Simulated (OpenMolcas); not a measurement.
## Single-point calculation, with input and output: SnH2F (part 1 of 2)

System: SnH2F, multiplicity 4.
Method: NEVPT2/def2-TZVP (OpenMolcas 26.06).

The geometry is that of the parent species in another charge or spin state. The geometry comes from this level: PBE0-D4/def2-TZVP.

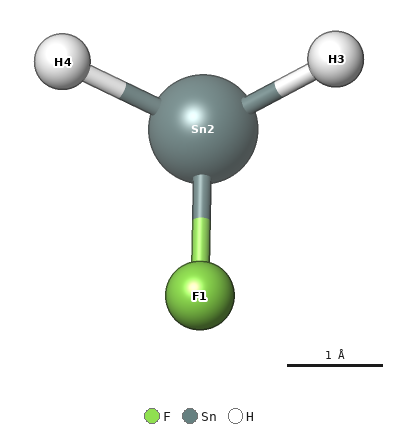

*The structure (ball-and-stick view, seen on its broad side; atoms are numbered from 1 in the order of the input). Sticks mark near contacts.*

## Input
```
&GATEWAY
Coord
4
angstrom
F       -1.552600      -0.190000       0.640700
Sn       0.028300      -0.242200      -0.468300
H        1.184100      -1.054400       0.524100
H        0.395700       1.426200      -0.716700
Basis=def2-TZVP
Group=NoSym
RICD
&SEWARD
&RASSCF
FileOrb=$CurrDir/step2.RasOrb
Spin=4
Nactel=5 0 0
Inactive=14
Ras2=5
OrbListing=Nothing
&CASPT2
PC-NEVPT2
```

Run as:
```bash
export MOLCAS_MEM=1860
pymolcas step7.inp > step7.log
```

## Log
```
--- Start Module: gateway ---

                                              &GATEWAY

                       available to each process: 1.9 GB of memory, 1 thread

++    Symmetry information:
      ---------------------

                    Character Table for C1

                             E
                    a        1  x, y, xy, Rz, z, xz, Ry, yz, Rx, I
--

++    Basis set information:
      ----------------------

      Basis set label: F.DEF2-TZVP.........

      Electronic valence basis set:
      ------------------
      Associated Effective Charge   9.000000 au
      Associated Actual Charge      9.000000 au
      Nuclear Model: Point charge

      Shell  nPrim  nBasis  Cartesian Spherical Contaminant
         s      11       5        X
         p       6       3        X
         d       2       2                 X
         f       1       1                 X

      Basis set label: SN.DEF2-TZVP....ECP.....

      Electronic valence basis set:
      ------------------
      Associated Effective Charge  22.000000 au
      Associated Actual Charge     50.000000 au
      Nuclear Model: Point charge

      Shell  nPrim  nBasis  Cartesian Spherical Contaminant
         s      10       6        X
         p       9       5        X
         d       8       3                 X
         f       2       2                 X

      Pseudo Potential specification:
      =======================================

      Number of Core Electrons:  28

      Potential  nTerms
           H       2
         s-H       4
         p-H       6
         d-H       6

      Effective Core Potential specification:
      =======================================

      Basis set label: H.DEF2-TZVP.........

      Electronic valence basis set:
      ------------------
      Associated Effective Charge   1.000000 au
      Associated Actual Charge      1.000000 au
      Nuclear Model: Point charge

      Shell  nPrim  nBasis  Cartesian Spherical Contaminant
         s       5       3        X
         p       1       1        X
--

++    Molecular structure info:
      -------------------------

                    ************************************************
                    **** Cartesian Coordinates / bohr, angstrom ****
                    ************************************************

     Center  Label                x              y              z                     x              y              z
        1      F1              -2.933989      -0.359048       1.210748             -1.552600      -0.190000       0.640700
        2      SN2              0.053479      -0.457692      -0.884959              0.028300      -0.242200      -0.468300
        3      H3               2.237625      -1.992527       0.990405              1.184100      -1.054400       0.524100
        4      H4               0.747765       2.695127      -1.354367              0.395700       1.426200      -0.716700

                    ***************************************
                    *    InterNuclear Distances / bohr    *
                    ***************************************

               1 F1            2 SN2           3 H3            4 H4
    1 F1       0.000000
    2 SN2      3.650573        0.000000
    3 H3       5.427927        3.262392        0.000000
    4 H4       5.427993        3.262307        5.449013        0.000000

                    *******************************************
                    *    InterNuclear Distances / angstrom    *
                    *******************************************

               1 F1            2 SN2           3 H3            4 H4
    1 F1       0.000000
    2 SN2      1.931800        0.000000
    3 H3       2.872335        1.726384        0.000000
    4 H4       2.872370        1.726338        2.883494        0.000000
--

            Nuclear Potential Energy             71.22496136 au

--- Stop Module: gateway /rc=_RC_ALL_IS_WELL_ ---

--- Start Module: seward ---

                                              &SEWARD

                       available to each process: 1.9 GB of memory, 1 thread

               SEWARD will generate:
                  Multipole Moment integrals up to order  2
                  Kinetic Energy integrals
                  Nuclear Attraction integrals (point charge)
                  One-Electron Hamiltonian integrals modified with ECP contributions
                  Velocity integrals
                  Pseudo Potential integrals
                  Orbital angular momentum around ( -0.3287  -0.4328  -0.5924 )
                  Velocity quadrupole around ( -0.3287  -0.4328  -0.5924 )
                  RI decomposed two-electron repulsion integrals stored Cholesky style
                   - acCD auxiliary basis
                   - CD Threshold:   1.00E-04

                   Integrals are discarded if absolute value <: 1.00E-14
                   Integral cutoff threshold is set to       <: 1.00E-16

            Nuclear Potential Energy             71.22496136 au

      Basis set specifications :
      Symmetry species         a
      Basis functions           93

--- Stop Module: seward /rc=_RC_ALL_IS_WELL_ ---

--- Start Module: rasscf ---

                                              &RASSCF

                       available to each process: 1.9 GB of memory, 1 thread

      Header of the ONEINT file:
      --------------------------

      OrdInt status: non-squared

      Cartesian coordinates in angstrom:
      -----------------------------------------------------
      No.  Label        X            Y            Z
      -----------------------------------------------------
       1   F1        -1.55260000  -0.19000000   0.64070000
       2   SN2        0.02830000  -0.24220000  -0.46830000
       3   H3         1.18410000  -1.05440000   0.52410000
       4   H4         0.39570000   1.42620000  -0.71670000
      -----------------------------------------------------
      Nuclear repulsion energy =   71.22496136

++    Wave function specifications:
      -----------------------------

      Number of closed shell electrons          28
      Number of electrons in active shells       5
      Max number of holes in RAS1 space          0
      Max nr of electrons in RAS3 space          0
      Number of inactive orbitals               14
      Number of active orbitals                  5
      Number of secondary orbitals              74
      Spin quantum number                      1.5
      State symmetry                             1
--

++    Orbital specifications:
      -----------------------

      Symmetry species                           1
                                                 a
      Frozen orbitals                            0
      Inactive orbitals                         14
      Active orbitals                            5
      RAS1 orbitals                              0
      RAS2 orbitals                              5
      RAS3 orbitals                              0
      Secondary orbitals                        74
      Deleted orbitals                           0
      Number of basis functions                 93
--

++    CI expansion specifications:
      ----------------------------

      Number of CSFs                            24
      Number of determinants                    25
      Number of root(s) required                 1
      Root chosen for geometry opt.              1
      CI root used                               1

      highest root included in the CI            1
      max. size of the explicit Hamiltonian     24
--

++    Optimization specifications:
      ----------------------------

      RASSCF algorithm: LK RI/DF
      Maximum number of macro iterations       200
      Maximum number of SX iterations          100
      Threshold for RASSCF energy            1.000E-08
      Threshold for max MO rotation          1.000E-01
      Threshold for max BLB element          1.000E-04
      Level shift parameter                  5.000E-01
      Make Quasi-Newton update
--

      The MO-coefficients are taken from the file:
      step2.RasOrb
      Title: RASSCF average (pseudo-natural) orbitals

      Total molecular charge    0.00

      ************************************************************************************************************************
      *                                            Wave function control section                                             *
      ************************************************************************************************************************

                                         RASSCF iterations: Energy and convergence statistics
                                         ----------------------------------------------------
```

Time and hardware: the OpenMolcas run behind this (4 atoms in its input) took 11 s (wall time) on one thread of Intel Xeon 6975P-C (Granite Rapids). The host was shared, so the time is rough.
